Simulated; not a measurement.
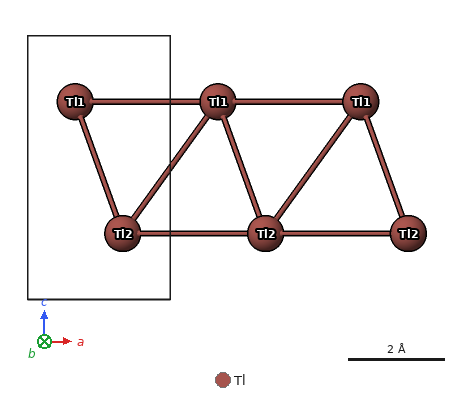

A crystal of Tl (built on the hcp type) (coarse preliminary run), before the relaxation. The picture is a ball-and-stick view of the cell of the calculation, repeated 3 × 1 × 1 with one cell outlined, seen along the b axis.

Method: DFT PBE, scalar-relativistic, plane waves, PAW.

Input
```yaml
crystal:
  lattice:
    - [3.46, 0.0, 0.0]
    - [-1.73, 2.9964478971, 0.0]
    - [0.0, 0.0, 5.53254]
  atoms:
    - { symbol: Tl, position: [0.3333333333, 0.6666666667, 0.75] }
    - { symbol: Tl, position: [0.6666666667, 0.3333333333, 0.25] }
basis:
  ecutwfc: 420
  ecutrho_ratio: 4
kpoints:
  mp_grid: { grid: [6, 6, 4] }
hamiltonian:
  xc: pbe
scf:
  occupations: { method: gaussian, width: 0.05 }
output:
  forces: true
  stress: true
  eigenvalues: true
relax:
  f_tol: 0.03
  max_steps: 60
  cell: { stress_tol: 0.3 }
```

**Predict the outcome.**

Over 2 accepted moves (3 points after the start) the energy falls by 28.8 meV per atom. All forces vanish by symmetry, so only the cell relaxes. The pressure goes from 2.98 to 0.06 GPa. The SCF was repeated once at an unchanged geometry on a basis and grid sized afresh for the cell, which shifted the energy by 0.6 meV per atom at most. The atoms keep their places relative to the cell (all moves are under 0.005 Å). The volume changes by +8.4 %, with a = b 3.460 → 3.509 Å (+1.4 %), c 5.533 → 5.833 Å (+5.4 %). Among the contacts that change: Tl1–Tl2 3.412 → 3.551 Å, Tl1–Tl1 3.460 → 3.509 Å. The space group stays P6_3/mmc (No. 194).

History of the run:

| step | E − E(0), meV/atom | pressure, GPa | volume, Å³/atom | note |
| --- | --- | --- | --- | --- |
| 0 | 0.00 | 2.98 | 28.680 |  |
| 1 | -27.93 | 0.34 | 30.799 |  |
| 2 | -28.27 | 0.07 | 31.096 |  |
| 3 | -28.85 | 0.06 | 31.096 | same geometry, new basis |

The structure at the end:

```
CELL_PARAMETERS angstrom
3.50865 0.00000 0.00000
-1.75433 3.03858 0.00000
0.00000 0.00000 5.83335
ATOMIC_POSITIONS crystal
Tl 0.33333 0.66667 0.75000
Tl 0.66667 0.33333 0.25000
```

After the run, drawn alike:

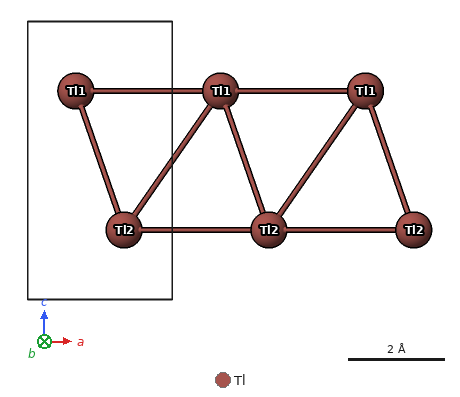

A run of the PBE cell relaxation behind this (2 atoms in its input) took 2 s of wall time on 2 threads (processor not recorded). The program was a development build.
